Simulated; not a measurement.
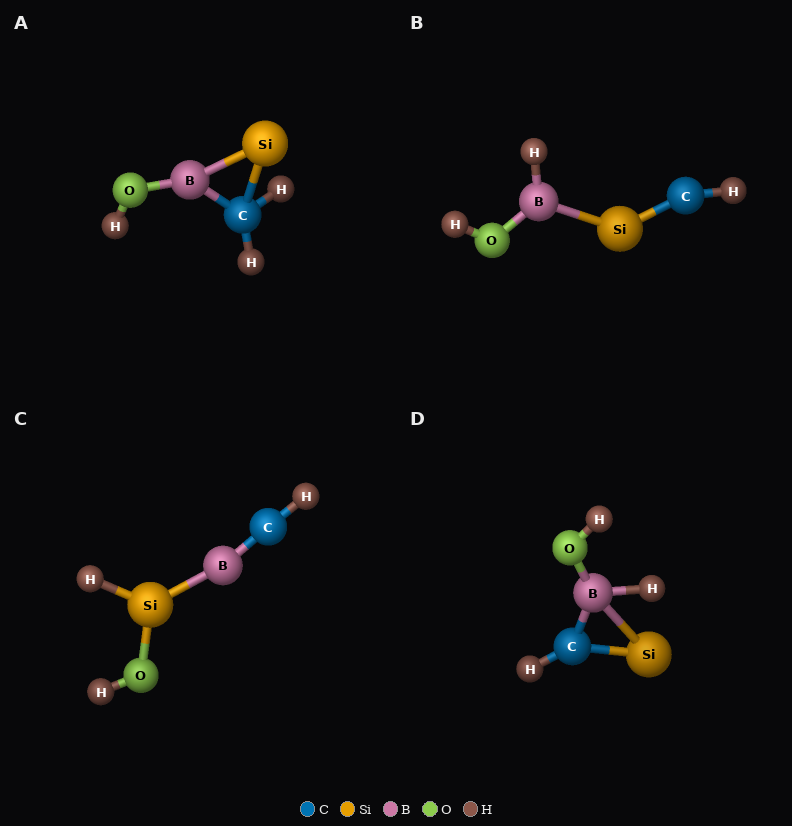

4 stationary structures of one formula. Geometries: PBE0-D4/def2-TZVP. Electronic energies: r2SCAN-D4/def2-TZVPP, without zero-point energy. No frequency run is at hand to confirm each as a minimum. Each is one conformer, not always the lowest.

**Rank them by energy, lowest first.**

D is lowest (Cs); A lies 116.7 kJ/mol above it (C1), C lies 210.7 kJ/mol above it (Cs), B lies 230.6 kJ/mol above it (Cs).

Run times: 4 timed runs behind this (r2SCAN-D4/def2-TZVPP; inputs of 7 atoms) took 1.1 to 1.2 s of wall time each, on 2 threads of AMD EPYC 9R45. The hosts were shared, and the program was a development build.
